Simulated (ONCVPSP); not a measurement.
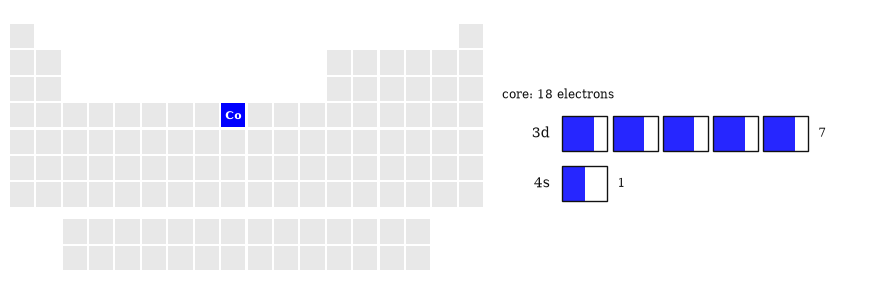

Left, the place of cobalt in the periodic table; right, the valence shells of the reference configuration: a box for each of the 2l + 1 orbitals, shaded by the share of the shell that is filled, with the electron count at the right.

## Pseudopotential generation for Co

System: cobalt (Co, Z = 27), core [Ar], reference valence 3d7 4s1 (an ion of charge +1), valence charge 9.
Method: ONCV potential, PBEsol, scalar-relativistic, made with ONCVPSP 4.0.1.

**Output (extracts)**
```
ONCVPSP  (Optimized Norm-Conservinng Vanderbilt PSeudopotential)
scalar-relativistic version 4.0.1

#   n    l    f        energy (Ha)
    1    0    2.00    -2.7909027E+02
    2    0    2.00    -3.3322725E+01
    2    1    6.00    -2.8596605E+01
    3    0    2.00    -4.0778358E+00
    3    1    6.00    -2.7323239E+00
    3    2    7.00    -6.2431928E-01
    4    0    1.00    -4.6887389E-01

Reference configufation results
  iterations    31
  all-electron total energy (Ha)   -1.39156955D+03

Begin loop to  construct optimized pseudo wave functions
and semi-local pseudopoentials for all angular momenta

   Wellstate for l =  0  n =  6
     eigenvalue =   1.9311
     asymptotic potential =   2.4311
     half-point radius =  3.8395

Calculating optimized projector #   1

 for l=   0

    Fraction of norm inside rc  0.231572
    Optimizing pswf for qcut=   2.71 a_B^-1,  ecut=   3.67 Ha
    Residual kinetic energy error=  5.16D-03 Ha

    Energy error per electron        Cutoff
         Ha          eV             Ha
         0.01000     0.27211        3.14
         0.00100     0.02721        8.22
         0.00010     0.00272       21.58
         0.00001     0.00027       27.33

Calculating optimized projector #   2

 for l=   0

    Fraction of norm inside rc  0.107406
    Optimizing pswf for qcut=   2.71 a_B^-1,  ecut=   3.67 Ha
    Residual kinetic energy error=  1.23D-01 Ha

    Energy error per electron        Cutoff
         Ha          eV             Ha
         0.01000     0.27211        9.88
         0.00100     0.02721       39.78
         0.00010     0.00272       49.05
         0.00001     0.00027       65.95

   Wellstate for l =  1  n =  5
     eigenvalue =   0.1200
     asymptotic potential =   0.6200
     half-point radius =  7.6518

   Wellstate for l =  1  n =  6
     eigenvalue =   3.3200
     asymptotic potential =   3.8200
     half-point radius =  3.1950

   Wellstate for l =  1  n =  7
     eigenvalue =   6.5200
     asymptotic potential =   7.0200
     half-point radius =  3.0512

Calculating optimized projector #   1

 for l=   1

    Fraction of norm inside rc  0.045911
    Optimizing pswf for qcut=   4.60 a_B^-1,  ecut=  10.58 Ha
    Residual kinetic energy error=  2.84D-03 Ha

    Energy error per electron        Cutoff
         Ha          eV             Ha
         0.01000     0.27211        1.66
         0.00100     0.02721       37.13
         0.00010     0.00272       72.89
         0.00001     0.00027       97.50

Calculating optimized projector #   2

 for l=   1

    Fraction of norm inside rc  0.104858
    Optimizing pswf for qcut=   4.60 a_B^-1,  ecut=  10.58 Ha
    Residual kinetic energy error=  9.52D-02 Ha

    Energy error per electron        Cutoff
         Ha          eV             Ha
         0.01000     0.27211       20.42
         0.00100     0.02721       89.04
         0.00010     0.00272      103.56
         0.00001     0.00027      142.03

Calculating optimized projector #   3

 for l=   1

    Fraction of norm inside rc  0.068213
    Optimizing pswf for qcut=   4.60 a_B^-1,  ecut=  10.58 Ha
    Residual kinetic energy error=  6.04D-01 Ha

    Energy error per electron        Cutoff
         Ha          eV             Ha
         0.01000     0.27211       22.29
         0.00100     0.02721       80.68
         0.00010     0.00272      126.92
         0.00001     0.00027      163.26

Calculating optimized projector #   1

 for l=   2

    Fraction of norm inside rc  0.570565
    Optimizing pswf for qcut=  17.21 a_B^-1,  ecut= 148.15 Ha
    Residual kinetic energy error=  1.08D-07 Ha

    Energy error per electron        Cutoff
         Ha          eV             Ha
         0.01000     0.27211       83.63
         0.00100     0.02721      102.21
         0.00010     0.00272      117.26
         0.00001     0.00027      129.26

Construct Vanderbilt / Kleinmman-Bylander projectors

B matrix Hermiticity error, ll=   0
   1   2   -1.0459E-04

  Orthonormal projector coefficients  1.1220E+01  1.2932E+00

B matrix Hermiticity error, ll=   1
   1   2    9.2618E-05
   1   3   -1.5974E-04
   2   3    1.6872E-04

  Orthonormal projector coefficients  4.9823E+01 -1.2369E+01  3.9915E+00

Pseudoatom total energy  -28.322596

Diagnostic tests using Vanderbilt-Kleinman-Bylander pseudopotentials
  1 or more projectors used as specified by nproj input data

   l    rcore       rmatch      e in        delta e   norm test  slope test

   0   1.9015644   1.9593001  -0.4688739  -0.0000003   1.0000267   1.0000174
   0   1.9015644   1.9593001   1.9311261   0.0000009   1.0002026   1.0002026

   1   1.6571335   1.7074476   0.1200000   0.0000146   1.0002674   1.0002674
run_diag: lschvkbbe ERROR   2   2   1  60  3.32000001E+00  2.93800001E+00
   1   1.6571335   1.7074476   3.3200000  -0.3820000   0.0906637   0.1399289
run_diag: lschvkbbe ERROR   3   3   1  60  6.52000000E+00  5.81800000E+00
   1   1.6571335   1.7074476   6.5200000  -0.7020000   0.5410031   0.3451720

   2   1.0025986   1.0330397  -0.6243193   0.0000045   1.0000040   1.0000090

 Testing for bound ghosts
   n   l    E NL Schr. Eq   E Basis Diag.   E Cutoff

       0                       -3.085347     51.41  WARNING - GHOST(-)
   1   0       -0.468874       -0.459921     51.41

       1                       -2.403178    142.64  WARNING - GHOST(-)
   2   1       -0.272530       -0.202829    142.64

   3   2       -0.624315       -0.602369    256.34

 Testing for highly-localized positive-energy ghosts
       l    <radius>/rc     E Basis Diag.   E Cutoff

       1        0.466029       61.436795    142.64  WARNING - GHOST(+)

Test configuration 0

   n   l     f        eae           eps        diff
   1   0  2.0000 -279.09026526
   2   0  2.0000  -33.32272460
   2   1  6.0000  -28.59660549
   3   0  2.0000   -4.07783580
   3   1  6.0000   -2.73232393
   3   2  7.0000   -0.62431928   -0.62431474    4.55D-06
   4   0  1.0000   -0.46887389   -0.46887421   -3.23D-07

    Total energies and differences
      AE_ref= -1.39156955D+03  AE_tst= -1.39156955D+03  dif=  0.00D+00
      PS_ref= -2.83225961D+01  PS_tst= -2.83225961D+01  dif=  3.55D-15
      PSP excitation error= -3.55D-15

Test configuration 1

   n   l     f        eae           eps        diff
   1   0  2.0000 -278.76397181
   2   0  2.0000  -33.00363803
   2   1  6.0000  -28.27691133
   3   0  2.0000   -3.75348965
   3   1  6.0000   -2.40746673
   3   2  7.0000   -0.30244096   -0.30452996   -2.09D-03
   4   0  2.0000   -0.20173199   -0.20146698    2.65D-04

    Total energies and differences
      AE_ref= -1.39156955D+03  AE_tst= -1.39190198D+03  dif= -3.32D-01
      PS_ref= -2.83225961D+01  PS_tst= -2.86549424D+01  dif= -3.32D-01
      PSP excitation error= -8.47D-05

Test configuration 2

   n   l     f        eae           eps        diff
   1   0  2.0000 -279.46978424
   2   0  2.0000  -33.69111342
   2   1  6.0000  -28.96592460
   3   0  2.0000   -4.45274465
   3   1  6.0000   -3.10755214
   3   2  7.0000   -0.99352301   -0.98861973    4.90D-03

    Total energies and differences
      AE_ref= -1.39156955D+03  AE_tst= -1.39095592D+03  dif=  6.14D-01
      PS_ref= -2.83225961D+01  PS_tst= -2.77095852D+01  dif=  6.13D-01
      PSP excitation error=  6.17D-04

Test configuration 3

   n   l     f        eae           eps        diff
   1   0  2.0000 -280.20169538
   2   0  2.0000  -34.44499710
   2   1  6.0000  -29.71778738
   3   0  2.0000   -5.16071009
   3   1  6.0000   -3.80682645
   3   2  6.0000   -1.65852407   -1.66509684   -6.57D-03

    Total energies and differences
      AE_ref= -1.39156955D+03  AE_tst= -1.38963893D+03  dif=  1.93D+00
      PS_ref= -2.83225961D+01  PS_tst= -2.63929695D+01  dif=  1.93D+00
      PSP excitation error=  9.98D-04

Test configuration 4

   n   l     f        eae           eps        diff
   1   0  2.0000 -278.91962058
   2   0  2.0000  -33.15617285
   2   1  6.0000  -28.42970883
   3   0  2.0000   -3.90847349
   3   1  6.0000   -2.56271023
   3   2  7.0000   -0.45652543   -0.45773462   -1.21D-03
   4   0  1.5000   -0.33105093   -0.33093736    1.14D-04

    Total energies and differences
      AE_ref= -1.39156955D+03  AE_tst= -1.39176922D+03  dif= -2.00D-01
      PS_ref= -2.83225961D+01  PS_tst= -2.85222587D+01  dif= -2.00D-01
      PSP excitation error= -5.94D-07
```

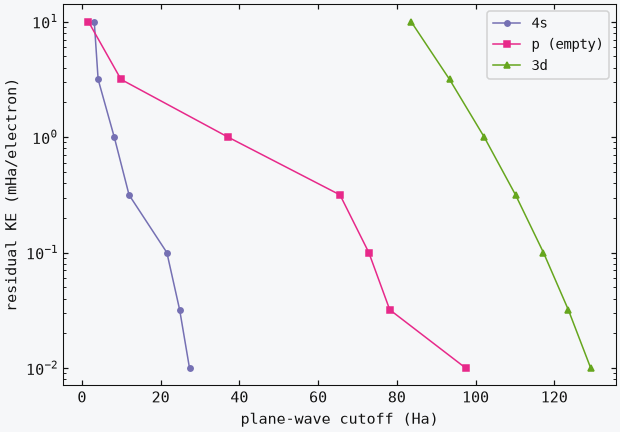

Residual kinetic energy of the pseudo-waves (the first of each channel, and further valence shells) beyond the plane-wave cutoff, as the generator prints it.

- Cutoffs for 1 mHa per electron: 3d: 102 Ha; p (empty): 37 Ha; 4s: 8.2 Ha.
- Hardest wave at 1 mHa per electron: 3d, with rc = 1.00 bohr and qcut = 17.2 1/bohr. The optimisation minimises, but can't always remove, the kinetic energy above qcut²/2 = 147.9 Ha, and a larger rc would as a rule soften the wave at some cost in transferability.
- Cutoffs for the occupied states: 102 Ha for 1 mHa and 117 Ha for 0.1 mHa per electron. The first is set by 3d. The potential isn't sound: its ghost test gives GHOST(-) flagged for s at -84.0 eV, p at -65.4 eV; no localised positive-energy state flagged (flags above 300 eV left out).

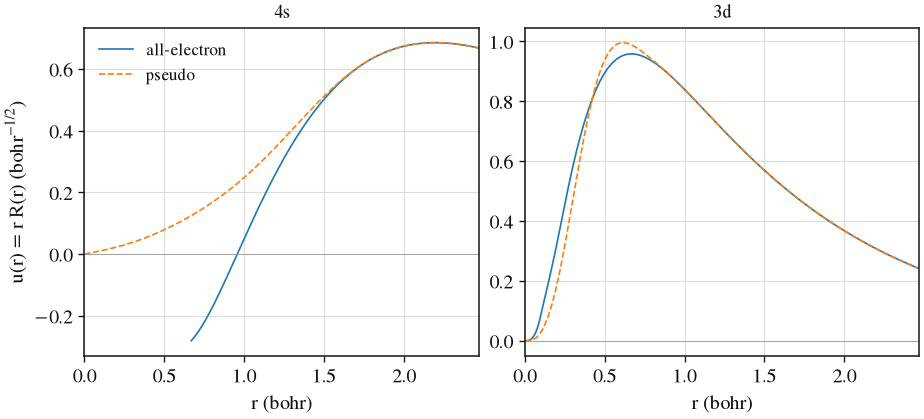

Partial waves u(r) = r R(r), all-electron (solid) and pseudo (dashed). The innermost oscillations of some all-electron curves aren't drawn. Reference configuration 3d7 4s1.

- Matching radii: 4s at 1.90 bohr; 3d at 1.00 bohr. The curves merge smoothly, so the plot gives these only roughly.
- Nodes of the pseudo-waves: 4s has no node; 3d has no node.

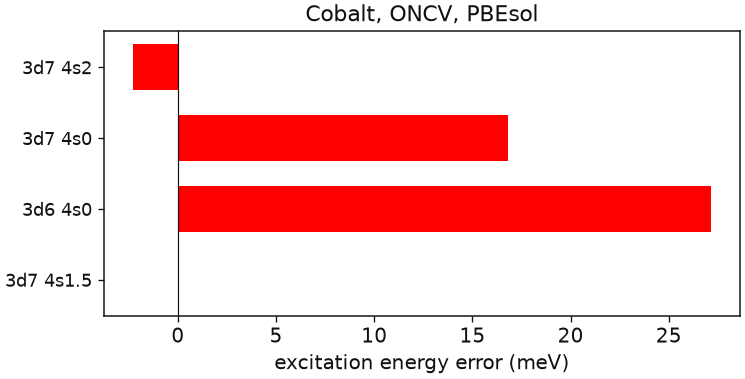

Errors, all-electron minus pseudo, of the energies of valence configurations relative to the unpolarised reference 3d7 4s1.

- Worst configuration: 3d6 4s0 (charge +3): the error is +27 meV on an all-electron energy of +52.53 eV relative to the reference, or 0.052 %.

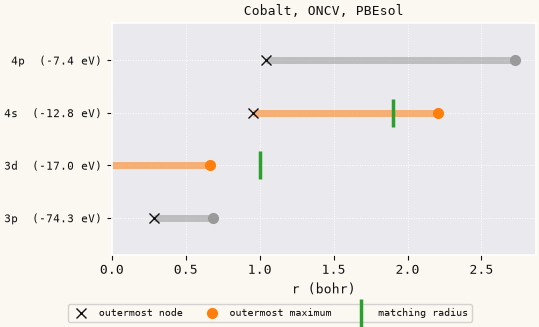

Outer shells of the all-electron reference atom: each bar runs from the outermost node (or the nucleus) to the outermost maximum of u(r); the tick is the radius chosen for the pseudo-wave. Shells without a tick have no pseudo-wave of their own. Levels, nodes and maxima are from ld1.x, scalar-relativistic.

- Radii against the shells: 3d: 1.00 bohr, outside the maximum; 4s: 1.90 bohr, between node and maximum.

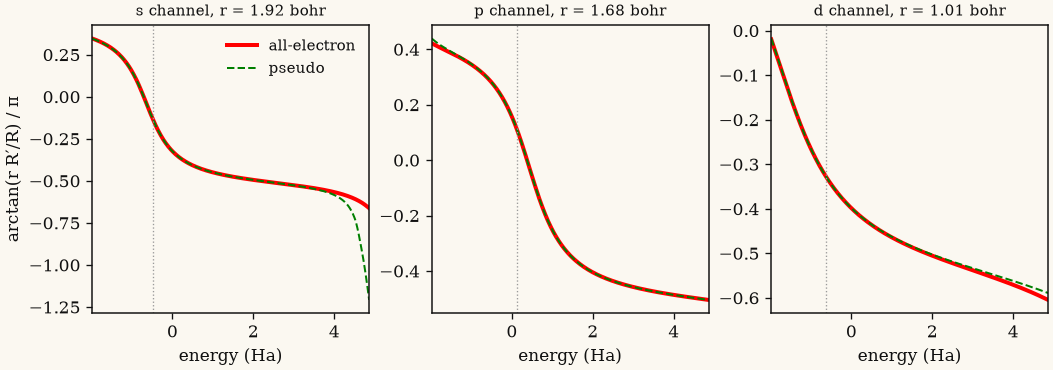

Unwrapped phase arctan(r R′/R) in units of π against energy, all-electron (solid) and pseudo (dashed); the pseudo phase is matched to the all-electron one at the reference energy. Here R(r) is the radial function. The dotted line marks the reference energy of the channel. Not drawn: f: not judged.

- Poles, where the radial function vanishes at the test radius: s: all-electron at 2.2 Ha, pseudo at 2.2 Ha; p: all-electron at 4.6 Ha, pseudo at 4.6 Ha; d: all-electron at 1.9 Ha, pseudo at 1.9 Ha.
- Ghost states: Going away from the reference energies, the phases part by more than π/2 in: s at about 4.8 Ha (above its reference energy, pseudo phase lower). Such a step is either a state that only one of the two atoms has or an ordinary level shifted in energy. The separate test gives: GHOST(-) flagged for s at -84.0 eV, p at -65.4 eV; no localised positive-energy state flagged (flags above 300 eV left out). The bound ghosts lie below the range of the plot.
- Range over which the phases agree within 0.05 rad: s: up to about 4.0 Ha; p: from about -1.9 Ha upwards; d: up to about 4.9 Ha.

**Input file**
```
# ATOM AND REFERENCE CONFIGURATION
# atsym  z   nc   nv     iexc    psfile
  Co 27.00    5    2  -116133      upf
#
#   n    l    f
    1    0    2.00
    2    0    2.00
    2    1    6.00
    3    0    2.00
    3    1    6.00
    3    2    7.00
    4    0    1.00
#
# PSEUDOPOTENTIAL AND OPTIMIZATION
# lmax
    2
#
#   l,   rc,      ep,       ncon, nbas, qcut
    0    1.90    0.00    4    7    2.70
    1    1.65    0.12    4    8    4.60
    2    1.00    0.00    4    8   17.20
#
# LOCAL POTENTIAL
# lloc, lpopt,  rc(5),   dvloc0
    4    5    0.85    1.00
#
# VANDERBILT-KLEINMAN-BYLANDER PROJECTORs
# l, nproj, debl
    0    2    2.40
    1    3    3.20
    2    1    1.40
#
# MODEL CORE CHARGE
# icmod, fcfact, rcfact
    0    0.00    0.00
#
# LOG DERIVATIVE ANALYSIS
# epsh1, epsh2, depsh
   -2.00    5.00    0.02
#
# OUTPUT GRID
# rlmax, drl
    6.00    0.01
#
# TEST CONFIGURATIONS
# ncnf
    4
# nvcnf
#   n    l    f
    2
    3    2    7.00
    4    0    2.00
#
    2
    3    2    7.00
    4    0    0.00
#
    2
    3    2    6.00
    4    0    0.00
#
    2
    3    2    7.00
    4    0    1.50
#
```

Run as:
```bash
oncvpsp.x < Co.dat > Co.out
```

**Key numbers**

- outcome: generated, with a ghost state
- cutoffs needed: 102 Ha and 117 Ha (the cutoffs at which the residual kinetic energy of the hardest occupied pseudo-wave falls to 1 and 0.1 mHa per electron)
- ghost test: GHOST(-) flagged for s at -84.0 eV, p at -65.4 eV; no localised positive-energy state flagged (flags above 300 eV left out)
- largest excitation error: +27 meV (all-electron minus pseudo) for 3d6 4s0, out of 4 test configurations
- range over which the phases arctan(r R′/R) at the test radius agree within 0.05 rad (a looser test near the poles than one of phase shifts): s: up to about 4.0 Ha; p: from about -1.9 Ha upwards; d: up to about 4.9 Ha; f: not judged, local potential alone
- hardware: 1 CPU thread, shared host
- wall time: 3.4 s

**Notes**

The potential has a bound ghost state, so it can't be used as it stands.
